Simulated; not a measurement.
# Ionisation potential and electron affinity of Ga2S3 (alpha (ferroelectric) quintuple layer), part 2 of 2

Aim: where the band edges of Ga2S3 (alpha (ferroelectric) quintuple layer) lie below the vacuum, level by level.

Density functionals and G0W0, plane waves, PAW, Coulomb interaction cut off across the vacuum. Known limits of the many-body steps: not at the basis limit; coarse mesh for a sheet; no spin-orbit coupling.

So far. Step 6 (G0W0@PBE, 101 bands, 6×6×1 mesh): The gap on the mesh goes from 1.65 eV to 3.04 eV, a correction of +1.40 eV. Between the two edge states, bare exchange in place of the xc potential would open the gap by 6.71 eV, and correlation takes back 5.32 eV. Step 7 (G0W0@PBE, 245 bands, 6×6×1 mesh): Against the run with 6×6×1 mesh, 79 empty bands, screening to 19.5 eV, PAW set soft_1 files, the gap moves by −0.07 eV.

### 8. G0W0@PBE, 502 bands, 6×6×1 mesh

Level of this step: G0W0 on PBE, plane waves, PAW; PAW set soft_1.

Contents of input.yaml:

```yaml
crystal:
  lattice:
    - [3.6458057, 0.0, 0.0]
    - [-1.82290285, 3.1573603534, 0.0]
    - [0.0, 0.0, 35.1]
  atoms:
    - { symbol: S, position: [0.0, 0.0, 0.5847783428] }
    - { symbol: Ga, position: [0.3333333333, 0.6666666667, 0.5548184617] }
    - { symbol: S, position: [0.3333333333, 0.6666666667, 0.4916661319] }
    - { symbol: Ga, position: [0.6666666667, 0.3333333333, 0.4476090537] }
    - { symbol: S, position: [0.0, 0.0, 0.4152216572] }
  periodic: [true, true, false]
kpoints:
  mp_grid: { grid: [6, 6, 1] }
hamiltonian:
  xc: pbe
  pseudopotentials: { kind: paw, paw: { folder: soft_1 } }
scf:
  occupations: { method: fixed }
  convergence: { dr2_threshold: 1.0e-10 }
gw:
  n_empty_bands: 480
  ecut_chi: 65.0
  qp_bands: [v2, c2]
  qp_kpoints: band_edges
  screening: { model: contour_deformation }
```

Launch:

```console
> dft run input.yaml --threads 4 --pin off --max-ram 17510MiB --backend cpu --events-out ev --progress --plain --runs-dir out
```

Numbers of over 12 decimals in the logs are rounded to 6 here.

Log:

```text
[...]
Crystal: 5 atoms, lattice volume = 404.040 Å³
Basis set: ecut = 420 eV, 7797 PW (Γ)
Bands: 27, of which v1, the nominal top of the filled ones, is band 22 counted from 1 (21 counted from 0)
Symmetry: 6 space group operations
[...]
k-points: 7 of 36 (time reversal used)
[...]
1    24     -2.7255    -9.9722    -3.6864   -14.5237  0.7643    -1.8420    -1.8604  root
[...]
6    21     -7.9701   -18.1620     2.3729   -15.1752  0.7232    -8.5979    -8.5840  root
     6    22     -6.4649   -17.9200     2.3550   -14.9534  0.7289    -7.0867    -7.0765  root
     6    23     -3.5365    -8.9273    -3.3718   -13.0043  0.7727    -2.8217    -2.8313  root
     6    24     -2.8323   -10.2003    -3.7727   -14.9613  0.7602    -1.8177    -1.8439  root
[key lines of the parts left out:]
SCF converged after 14 iterations
Free energy (F): -10275.242010 eV
Fermi energy:    -6.120447 eV
```

It took 5.7 min on 4 threads of Arm Neoverse V2, shared host; peak memory 5.1 GiB; 22 min of CPU time.

This step gave:

```yaml
bands_summed: 502
plane_waves_in_the_screening_matrix: 521
g0w0_gap_on_the_mesh: 3.015 eV
k_of_the_valence_top: 0, 0.1667, 0
k_of_the_conduction_bottom: 0, 0, 0
starting_gap_on_the_mesh: 1.646 eV
least_direct_g0w0_gap_on_the_computed_points: 3.237 eV
```

Against the run with 6×6×1 mesh, 223 empty bands, screening to 39 eV, PAW set soft_1 files, the gap moves by +0.04 eV.

### 9. G0W0@PBE, 905 bands, 6×6×1 mesh

Changes to input.yaml since step 8:

```diff
@@ -19,6 +19,5 @@
   occupations: { method: fixed }
-  convergence: { dr2_threshold: 1.0e-10 }
 gw:
-  n_empty_bands: 480
-  ecut_chi: 65.0
+  n_empty_bands: 883
+  ecut_chi: 97.5
   qp_bands: [v2, c2]
```

Log:

```text
[...]
Crystal: 5 atoms, lattice volume = 404.040 Å³
Basis set: ecut = 420 eV, 7797 PW (Γ)
Bands: 27, of which v1, the nominal top of the filled ones, is band 22 counted from 1 (21 counted from 0)
Symmetry: 6 space group operations
[...]
k-points: 7 of 36 (time reversal used)
[...]
1    24     -2.7255    -9.9722    -3.8604   -14.5237  0.7625    -2.0232    -2.0344  root
[...]
6    21     -7.9701   -18.1620     2.2224   -15.1752  0.7206    -8.7574    -8.7346  root
     6    22     -6.4650   -17.9201     2.1869   -14.9534  0.7256    -7.2620    -7.2447  root
     6    23     -3.5366    -8.9272    -3.5117   -13.0043  0.7714    -2.9653    -2.9712  root
     6    24     -2.8323   -10.2003    -3.9496   -14.9613  0.7582    -2.0042    -2.0208  root
[key lines of the parts left out:]
SCF converged after 11 iterations
Free energy (F): -10275.242010 eV
Fermi energy:    -6.120511 eV
```

Run time: 21 min. Hardware: 4 threads; peak memory 12 GiB; 84 min of CPU time.

This step gave:

| Quantity | Value |
| --- | --- |
| bands summed | 905 |
| plane waves in the screening matrix | 819 |
| G0W0 gap on the mesh | 3.030 eV |
| k of the valence top | 0, 0.1667, 0 |
| k of the conduction bottom | 0, 0, 0 |
| starting gap on the mesh | 1.646 eV |
| least direct G0W0 gap on the computed points | 3.242 eV |

Against the run with 6×6×1 mesh, 480 empty bands, screening to 65 eV, PAW set soft_1 files, the gap moves by +0.014 eV.

### 10. Edges on one scale

Energies in eV below the vacuum level of the top face. Times are wall times on 4 threads of Arm Neoverse V2, shared host, good to a factor of about two.

| level | mesh | ionisation potential | electron affinity | difference | time |
| --- | --- | --- | --- | --- | --- |
| PBE | 6×6×1 | 5.43 | 3.78 | 1.65 | 7 s |
| r2SCAN | 9×9×1 | 5.65 | 3.54 | 2.11 | 12 s |
| HSE06 | 6×6×1 | 5.96 | 3.36 | 2.60 | 1.8 min |
| PBE0 | 6×6×1 | 6.31 | 3.03 | 3.28 | 1.7 min |
| G0W0@PBE, 101 bands | 6×6×1 | 5.52 | 2.48 | 3.04 | 27 s |
| G0W0@PBE, 245 bands | 6×6×1 | 5.73 | 2.75 | 2.98 | 79 s |
| G0W0@PBE, 502 bands | 6×6×1 | 5.96 | 2.95 | 3.02 | 5.7 min |
| G0W0@PBE, 905 bands | 6×6×1 | 6.15 | 3.12 | 3.03 | 21 min |

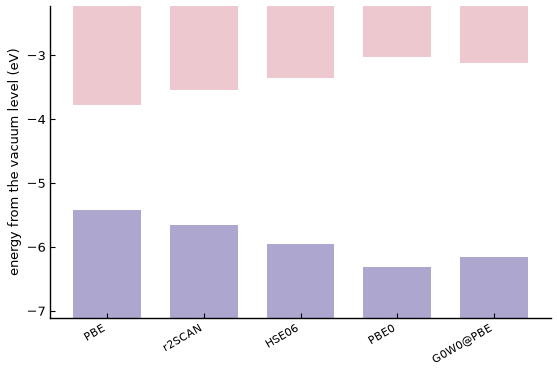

Valence (lower) and conduction (upper) bands against the vacuum level.

### 11. Outcome

```yaml
pbe: IP 5.43 eV, EA 3.78 eV
r2scan: IP 5.65 eV, EA 3.54 eV
hse06: IP 5.96 eV, EA 3.36 eV
pbe0: IP 6.31 eV, EA 3.03 eV
g0w0_pbe_905_bands_short_of_the_band_limit: IP 6.15 eV, EA 3.12 eV
estimated_g0w0_limit: IP 6.38 eV, EA 3.33 eV
known_limits: not at the basis limit; coarse mesh for a sheet; no spin-orbit coupling
```

**Reading.** From 101 to 905 bands the ionisation potential grows by +0.63 eV while the gap changes by −0.01 eV. A line in one over the bands estimates limits of 6.38 eV and 3.33 eV; the pair below gives 6.19 eV for the first, so the estimate is still climbing and is likely low. Against PBE, G0W0 at that limit moves the valence edge by −0.96 eV and the conduction edge by +0.45 eV. The sheet has a dipole: the vacuum levels of its two faces differ (by 1.39 eV in one of the runs), so the bottom face's values shift. Absolute G0W0 levels, the valence edge above all, usually converge more slowly with bands than the gap, and all values hold for this one mesh. The mesh in the plane is coarse for a sheet; gap and any exciton binding can still move on denser ones. The many-body steps are scalar-relativistic: spin-orbit coupling is not in them.

[Paths, hosts, dates, memory and timing lines, banners, echoed tables and standing remarks are left out of the program output.]

[Logs are printed without paths, hosts, clocks, repeated set-up lines and the standing remarks that a program may print on its own settings, such as how far it seeks lower states.]

[Runs of the session that timed out or met a known fault of the program may be left out.]

[Cells called generated may have been cut or substituted from an entry of the Crystallography Open Database or the Materials Project.]

[Hosts, paths, dates, database ids (printed as entryN), source tags and the programs' standing remarks are cut or masked in the printed files.]
